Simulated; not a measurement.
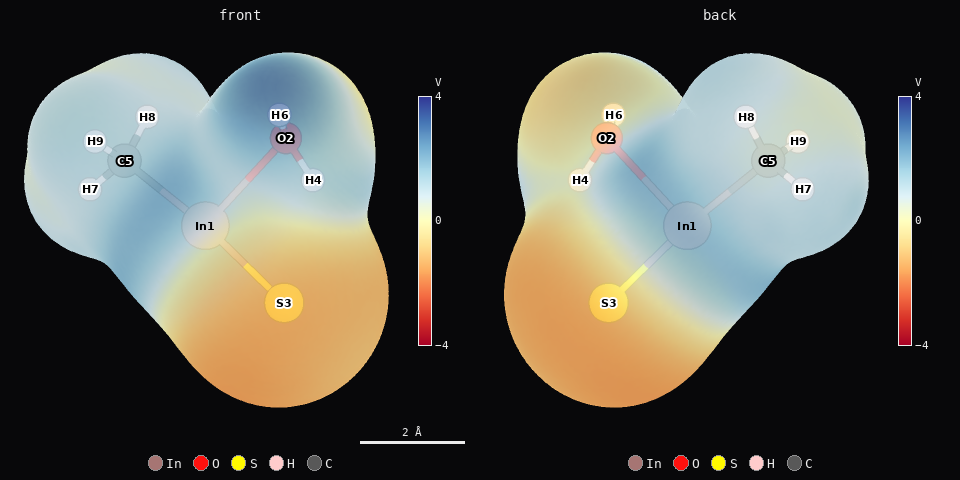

Figure. CH5InOS. The molecular electrostatic potential painted on the density surface at 0.002 e/bohr³, seen from the front and from behind; red is negative and blue positive.

The product side of a reaction path; geometry: PBE0-D4/def2-TZVP; core potentials replace the inner electrons of In.

Theory: RKS PBE0-D4/def2-TZVPP.

The calculation's input:

```
crystal:
  periodic: [false, false, false]
  atoms:
    - {symbol: In, position_ang: [-0.633913, -0.734534, 0.267956]}
    - {symbol: O, position_ang: [0.018274, 0.338074, -1.918816]}
    - {symbol: S, position_ang: [-1.773343, -2.149096, -1.001806]}
    - {symbol: H, position_ang: [-0.536613, -0.385297, -2.273282]}
    - {symbol: C, position_ang: [0.380640, 0.501769, 1.646716]}
    - {symbol: H, position_ang: [0.871483, 0.274601, -2.358666]}
    - {symbol: H, position_ang: [0.038526, 0.297353, 2.660575]}
    - {symbol: H, position_ang: [0.182317, 1.543669, 1.395432]}
    - {symbol: H, position_ang: [1.452529, 0.313360, 1.581892]}
basis:
  gaussian: {orbitals: def2-TZVPP}
hamiltonian: {xc: pbe0, dispersion: d4}
output: {orbitals: {seedname: orbitals}}
```

Run with:

```sh
dft run in.yaml --threads 4 --pin off --events-out ev --progress --plain --max-ram 9574MiB
```

Question: Where is the surface potential most negative and most positive?

Answer: The most negative region (about −1.7 V) lies over S3, the most positive (about +3.0 V) over H6.

Time and hardware: the PBE0-D4/def2-TZVPP run behind this (9 atoms in its input) took 3 s of wall time on 4 threads of Arm Neoverse V1. The host was shared, and the program was a development build.
